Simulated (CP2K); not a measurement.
# PM6 run of C2H7BO (SMILES CCBO)

Aim: the energy change on altering one bond length of C2H7BO at PM6, from 2 runs. 

The calculation is run with CP2K 2026.2.

3 further runs of the same task are left out: 1 that didn't finish, 2 set aside as unsound or not needed.

## Step 1: Starting point

The species is C2H7BO (11 atoms), meant as a singlet with charge 0. SMILES: `CCBO`. The shape is that of a PBE0-D4/def2-TZVP optimisation. This is one conformer, not always the lowest.

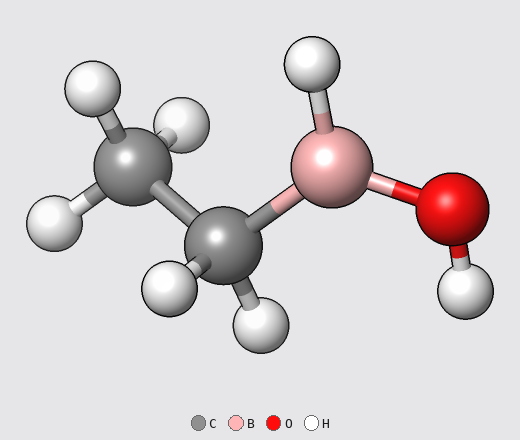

Viewed from a chosen angle; carbon grey, boron pink, oxygen red, hydrogen white.

## Step 2: The energy at PM6

molecule.xyz

```xyz
11

C     -0.556200     1.314000     0.194100
C     -0.148100    -0.126400     0.498700
B      0.844200    -0.749700    -0.545000
O      0.775200    -2.034600    -0.968200
H     -1.123600     1.378600    -0.737900
H     -1.178100     1.737200     0.986300
H      0.322300     1.954000     0.082400
H     -1.037300    -0.754700     0.640300
H      0.380300    -0.147700     1.464300
H      1.748300    -0.108300    -1.010000
H      0.038500    -2.519500    -0.584400
```

job.inp

```
&GLOBAL
 PROJECT_NAME job
 RUN_TYPE ENERGY
 PRINT_LEVEL MEDIUM
&END GLOBAL

&FORCE_EVAL
 METHOD QUICKSTEP
 &DFT
  &QS
   METHOD PM6
   EPS_DEFAULT 1.0E-10
   &SE
    &COULOMB
     CUTOFF [angstrom] 50
     RC_RANGE [angstrom] 0
    &END COULOMB
    &EXCHANGE
     CUTOFF [angstrom] 50
     RC_RANGE [angstrom] 0
    &END EXCHANGE
   &END SE
  &END QS
  &POISSON
   PERIODIC NONE
   POISSON_SOLVER ANALYTIC
  &END POISSON
  &SCF
   SCF_GUESS ATOMIC
   EPS_SCF 1.0E-06
   MAX_SCF 30
   &OT
    MINIMIZER DIIS
    PRECONDITIONER FULL_ALL
   &END OT
   &OUTER_SCF
    EPS_SCF 1.0E-06
    MAX_SCF 8
   &END OUTER_SCF
  &END SCF
  ! extra output
  &PRINT
   &MOMENTS
    PERIODIC F
    REFERENCE COM
    MAX_MOMENT 1
   &END MOMENTS
   &MO_CUBES
    NLUMO 3
    NHOMO -1
    WRITE_CUBE F
   &END MO_CUBES
   &HIRSHFELD OFF
   &END HIRSHFELD
  &END PRINT
 &END DFT
 &SUBSYS
  &CELL
   ABC 12.9 14.5 12.5
   PERIODIC NONE
  &END CELL
  &TOPOLOGY
   COORD_FILE_NAME molecule.xyz
   COORD_FILE_FORMAT XYZ
   &CENTER_COORDINATES
   &END CENTER_COORDINATES
  &END TOPOLOGY
 &END SUBSYS
&END FORCE_EVAL
```

Started as:

```sh
OMP_NUM_THREADS=1 cp2k.psmp job.inp > job.out
```

Output:

```text
CP2K| version string:                                       CP2K version 2026.2
[...]
 GLOBAL| Method name                                                        CP2K
[...]
 GLOBAL| Run type                                                         ENERGY
[...]
                             - Atoms:                                         11
[...]
                             - Spherical basis functions:                     23
[...]
 Number of electrons:                                                         24
[...]
     1 OT DIIS     0.15E+00    0.0     0.37111357       -20.5134680420 -2.05E+01
[...]
     8 OT DIIS     0.15E+00    0.0     0.00000063       -25.3045329096 -6.09E-10
  *** SCF run converged in     8 steps ***
  Core-core repulsion energy [eV]:                           1463.72853299101712
  Core Hamiltonian energy [eV]:                             -1114.31174447518356
  Two-electron integral energy [eV]:                        -2075.97629365724242
  Electronic energy [eV]:                                   -2152.29989130380500
  Total energy [eV]:                                         -688.57135831278754
  Atomic reference energy [eV]:                               684.89947599200650
  Heat of formation [kcal/mol]:                               -84.67562460030980
[...]
 SE_DIPOLE| Moment [Debye]          1.27981586       0.02968933      -1.13237589
 SE_DIPOLE| Derivative [a.u.]       0.00000000       0.00000000       0.00000000
 *** WARNING in qs_scf_post_se.F:140 :: Printing of MO cube files not ***
 *** implemented for Semi-Empirical method.                           ***
 ENERGY| Total FORCE_EVAL ( QS ) energy [hartree]            -25.304532909555924
[...]
```

Run time: 1.7 s. Hardware: 1 thread of Intel Xeon at 2.50GHz (Skylake/Cascade Lake), shared host; peak memory 0.19 GiB.

## Step 3: The distorted shape, same level

molecule.xyz

```xyz
11

C     -0.819735     1.122011     0.227608
C     -0.411635    -0.318389     0.532208
B      0.580665    -0.941689    -0.511492
O      0.511665    -2.226589    -0.934692
H     -1.387135     1.186611    -0.704392
H     -1.441635     1.545211     1.019808
H      0.322300     1.954000     0.082400
H     -1.300835    -0.946689     0.673808
H      0.116765    -0.339689     1.497808
H      1.484765    -0.300289    -0.976492
H     -0.225035    -2.711489    -0.550892
```

molecule.inp

```
&global
  project molecule
  run_type ENERGY
  print_level MEDIUM
&end global

&force_eval
  method Quickstep
  &dft
    ! Quickstep
    &qs
      method PM6
      eps_default 1.0E-10
      &se
        &coulomb
          cutoff [angstrom] 50
          rc_range [angstrom] 0
        &end coulomb
        &exchange
          cutoff [angstrom] 50
          rc_range [angstrom] 0
        &end exchange
      &end se
    &end qs
    ! isolated system
    &poisson
      periodic NONE
      poisson_solver ANALYTIC
    &end poisson
    ! SCF settings
    &scf
      scf_guess ATOMIC
      eps_scf 1.0E-06
      max_scf 30
      &ot
        minimizer DIIS
        preconditioner FULL_ALL
      &end ot
      &outer_scf
        eps_scf 1.0E-06
        max_scf 8
      &end outer_scf
    &end scf
    &print
      &moments
        periodic F
        reference COM
        max_moment 1
      &end moments
      &mo_cubes
        nlumo 3
        nhomo -1
        write_cube F
      &end mo_cubes
      &hirshfeld OFF
      &end hirshfeld
    &end print
  &end dft
  ! atoms, cell and kinds
  &subsys
    &cell
      abc 12.9 14.7 12.5
      periodic NONE
    &end cell
    &topology
      coord_file_name molecule.xyz
      coord_file_format XYZ
      &center_coordinates
      &end center_coordinates
    &end topology
  &end subsys
&end force_eval
```

Started as:

```sh
OMP_NUM_THREADS=1 cp2k.psmp -i molecule.inp > molecule.out 2>&1
```

Output:

```text
CP2K| version string:                                       CP2K version 2026.2
[...]
 GLOBAL| Method name                                                        CP2K
[...]
 GLOBAL| Run type                                                         ENERGY
[...]
                             - Atoms:                                         11
[...]
                             - Spherical basis functions:                     23
[...]
 Number of electrons:                                                         24
[...]
     1 OT DIIS     0.15E+00    0.0     0.35811192       -20.6293929062 -2.06E+01
[...]
     8 OT DIIS     0.15E+00    0.0     0.00000075       -25.2673223318 -5.50E-10
  *** SCF run converged in     8 steps ***
  Core-core repulsion energy [eV]:                           1449.29237766939332
  Core Hamiltonian energy [eV]:                             -1110.78289883933166
  Two-electron integral energy [eV]:                        -2052.13657165773611
  Electronic energy [eV]:                                   -2136.85118466819949
  Total energy [eV]:                                         -687.55880699880640
  Atomic reference energy [eV]:                               684.89947599200650
  Heat of formation [kcal/mol]:                               -61.32563474197938
[...]
 SE_DIPOLE| Moment [Debye]          1.09375515      -0.11823414      -1.12273406
 SE_DIPOLE| Derivative [a.u.]       0.00000000       0.00000000       0.00000000
 *** WARNING in qs_scf_post_se.F:140 :: Printing of MO cube files not ***
 *** implemented for Semi-Empirical method.                           ***
 ENERGY| Total FORCE_EVAL ( QS ) energy [hartree]            -25.267322331831586
[...]
```

It took 1.8 s on 1 thread of Intel Xeon at 2.50GHz (Skylake/Cascade Lake), shared host; peak memory 0.19 GiB.

## Step 4: Outcome

Level: PM6.

| quantity | value |
| --- | --- |
| first shape: total energy | -25.30453 Eh |
| first shape: dipole moment | 1.71 D |
| first shape: heat of formation | -84.7 kcal/mol |
| distorted shape: total energy | -25.26732 Eh |
| distorted shape: dipole moment | 1.57 D |
| distorted shape: heat of formation | -61.3 kcal/mol |
| energy change with the C1–H7 bond stretched from 1.093 to 1.420 Å | 1.013 eV |

What this shows: With the C1–H7 bond stretched from 1.093 to 1.420 Å the energy rises by 1.01 eV (23 kcal/mol). The first shape isn't relaxed at this level, so the change isn't measured from a minimum.
